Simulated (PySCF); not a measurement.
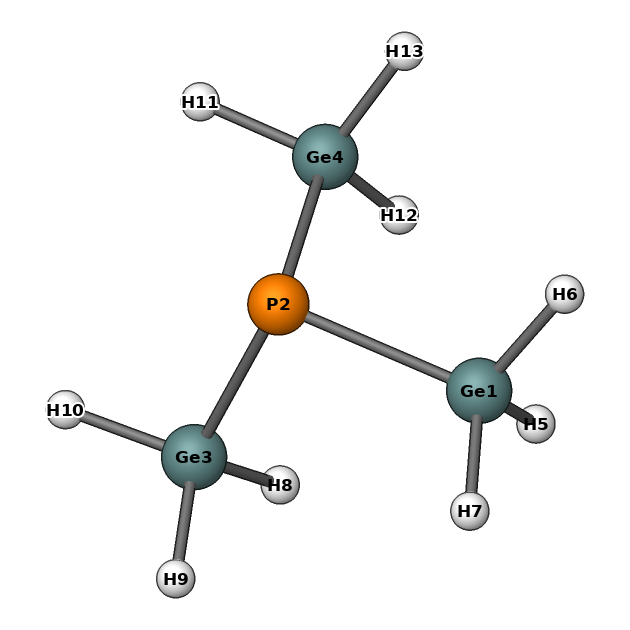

The questions are on Mulliken charges. The computed structure is the end point of a PBE0-D3(BJ)/def2-SVP optimisation. No frequency run is at hand to confirm it as a minimum. Level of theory: PBE0/pcSseg-1 in benzene (IEF-PCM) (PySCF 2.14.0).

Give the Mulliken charges atom by atom.

| atom | value (e) |
| --- | --- |
| Ge1 | 0.02 |
| P2 | −0.26 |
| Ge3 | 0.02 |
| Ge4 | 0.02 |
| H5 | 0.02 |
| H6 | 0.03 |
| H7 | 0.03 |
| H8 | 0.02 |
| H9 | 0.03 |
| H10 | 0.03 |
| H11 | 0.03 |
| H12 | 0.02 |
| H13 | 0.03 |

Mulliken values depend strongly on the basis set and can even reverse the polarity of a bond.

The PBE0/pcSseg-1 NMR shielding run behind this (13 atoms in its input) took 33 s on one thread of Arm Neoverse V2, with a peak memory of 1.4 GiB. The host was shared with other jobs.
